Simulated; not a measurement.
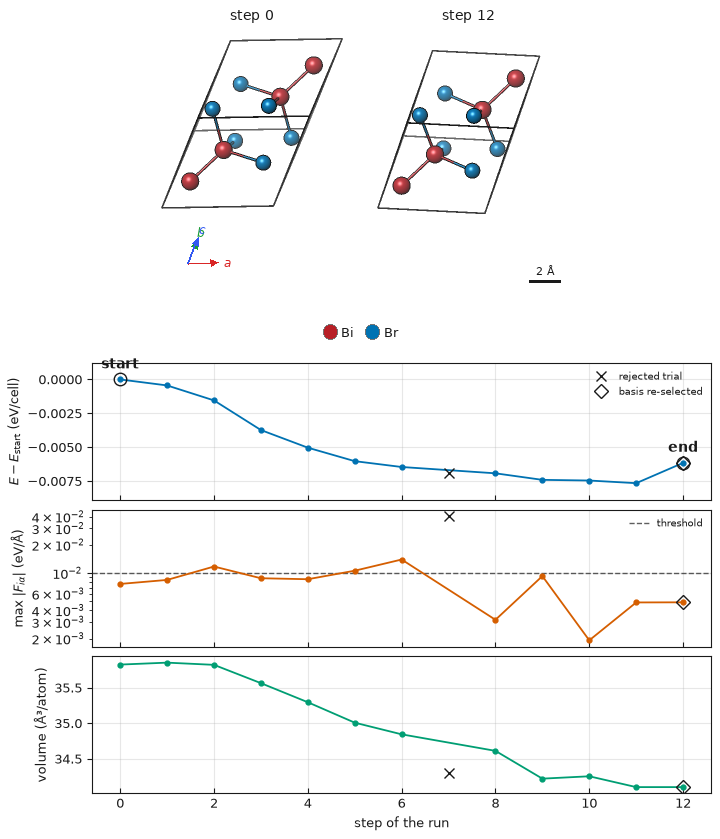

First and last geometry of a relaxation of crystalline Bi2Br3 (built on the corundum_167 type), with the history of the run. Style: ball-and-stick. Shown: the cell of the calculation, from a free direction.

Case: corundum type (R-3c, No. 167).

All numbers below come from DFT PBE, scalar-relativistic, plane waves, PAW.

The input:
```yaml
crystal:
  lattice:
    - [4.3312341871, 2.5006392239, 5.5130215595]
    - [-4.3312341871, 2.5006392239, 5.5130215595]
    - [0.0, -5.0012784477, 5.5130215595]
  atoms:
    - { symbol: Bi, position: [0.8429082681, 0.8429082681, 0.8429082681] }
    - { symbol: Bi, position: [0.6570917319, 0.6570917319, 0.6570917319] }
    - { symbol: Bi, position: [0.1570917319, 0.1570917319, 0.1570917319] }
    - { symbol: Bi, position: [0.3429082681, 0.3429082681, 0.3429082681] }
    - { symbol: Br, position: [0.0927122282, 0.4072877718, 0.75] }
    - { symbol: Br, position: [0.75, 0.0927122282, 0.4072877718] }
    - { symbol: Br, position: [0.4072877718, 0.75, 0.0927122282] }
    - { symbol: Br, position: [0.9072877718, 0.5927122282, 0.25] }
    - { symbol: Br, position: [0.25, 0.9072877718, 0.5927122282] }
    - { symbol: Br, position: [0.5927122282, 0.25, 0.9072877718] }
basis:
  ecutwfc: 420
kpoints:
  mp_grid: { grid: [6, 6, 6] }
hamiltonian:
  xc: pbe
scf:
  occupations: { method: gaussian, width: 0.1 }
output:
  forces: true
  stress: true
  eigenvalues: true
relax:
  adjacent_minimum: "off"
  f_tol: 0.01
  max_steps: 80
  cell: { stress_tol: 0.05 }
```

Run as
```bash
dft run input.yaml --threads 1 --pin off --max-ram 2560MiB --backend cpu --events-out ev --progress --plain --runs-dir out
```

**Read the history and describe the run.**

It converged. Over 10 accepted moves (12 points after the start) the energy falls by 6.2 meV per cell of the calculation. The largest force component goes from 0.0077 to 0.0049 eV/Å. The pressure goes from 0.04 to 0.00 GPa. The line search rejected the trial step at point 7 of the run, counted from 0. The SCF was repeated once at an unchanged geometry on a basis and grid sized afresh for the cell, which shifted the energy by 1.5 meV per cell of the calculation at most. The largest moves relative to the cell, 0.15 Å, are those of Bi1, Bi2, Bi3 and Bi4. Bi1 goes along [1 1 1]. Largest moves by element: Bi 0.15 Å, Br 0.01 Å. The drawn cell changes as follows: a = b = c 7.444 → 7.141 Å (−4.1 %), α 71.2° → 77.3°, β 71.2° → 77.3°, γ 71.2° → 77.3°; the volume changes by −4.8 %. Some distances before and after: Bi1–Br5 3.343 → 3.411 Å, Bi1–Br10 3.098 → 3.086 Å, Bi1–Bi2 3.073 → 3.063 Å. Among the angles between lasting bonds that change: Br8–Bi2–Br9 105.5° → 111.1°, Bi1–Bi2–Br8 113.2° → 107.7°, Bi1–Br8–Bi2 127.8° → 125.4°. The space group stays R-3c (No. 167).

Time and hardware: a run of the PBE cell relaxation behind this (10 atoms in its input) needed 12 min of wall time on one thread of Arm Neoverse V2, with a peak memory of 0.83 GiB. The host was shared, and the program was a development build.
